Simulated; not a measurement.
# CH4FOSn: single-point calculation

System: CH4FOSn, multiplicity 2.
Method: HF/def2-SVP, UHF, core potentials def2-SVP.

The geometry was optimised with B3LYP/def2-SVP.

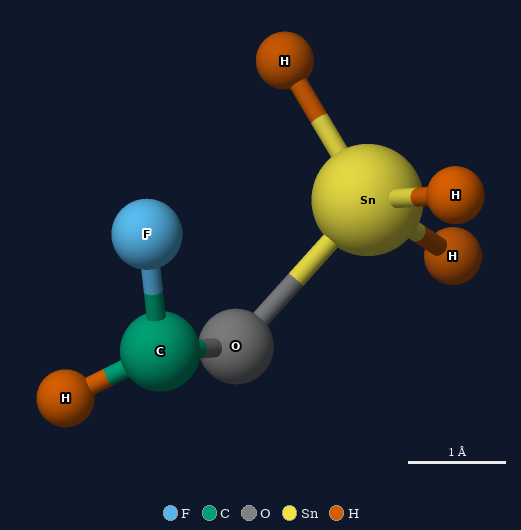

The structure (ball-and-stick view, seen at a tilt). Sticks mark near contacts.

**The input**
```yaml
crystal:
  periodic: [false, false, false]
  atoms:
    - symbol: F
      position_ang: [-0.520186, 1.653356, 0.214481]
    - symbol: C
      position_ang: [-1.355373, 0.560517, 0.187082]
    - symbol: O
      position_ang: [-0.782603, -0.530366, -0.300494]
    - symbol: Sn
      position_ang: [1.259298, -0.687960, -0.302681]
    - symbol: H
      position_ang: [-2.339992, 0.824860, -0.236611]
    - symbol: H
      position_ang: [1.801237, -0.354731, 1.286970]
    - symbol: H
      position_ang: [1.413300, -2.332377, -0.748262]
    - symbol: H
      position_ang: [1.871618, 0.386401, -1.486884]
basis:
  gaussian: {orbitals: def2-SVP}
magnetization: {spin_polarized: true, initial_magnetization: 1}
hamiltonian: {xc: hf}
```

Run on 1 thread of Arm Neoverse V2, 24 GiB of memory available, shared host.

Run as:
```bash
dft run input.yaml --threads 1 --pin off --max-ram 3480MiB --events-out events.jsonl --progress --plain --runs-dir runs
```

**Log**
```
Functional definition: HF
  name "HF"
  exchange = exact_x
  correlation = 0
950 factors; integrals over basis functions are off by at most 1.2e-3 eV
mean field evaluation 1: about -11632.9719 eV, gradient 2.3e1 eV
mean field evaluation 2: about -11633.0957 eV, gradient 2.4e1 eV
mean field evaluation 4: about -11635.7060 eV, gradient 3.0e0 eV
mean field evaluation 8: about -11635.8026 eV, gradient 2.7e-1 eV
mean field -11635.80416853 eV, -427.6079161622 hartree, gradient 7.4e-5 eV, S^2 0.757101; 0 other end points of the search recorded, 0 dependent functions left out
reference -11635.80416853 eV, -427.6079161622 hartree; 25, 24 occupied and 63, 64 virtual orbitals, 950 factors
Total energy: -11635.80416853 eV, -427.6079161622 hartree
```

**Key numbers**

- outcome: converged
- total energy: −427.607916 hartree
- basis functions: 88
- ⟨S²⟩: 0.757
- SCF solution under orbital rotations: stable
- wall time: 1.5 s
- peak memory: 0.19 GiB
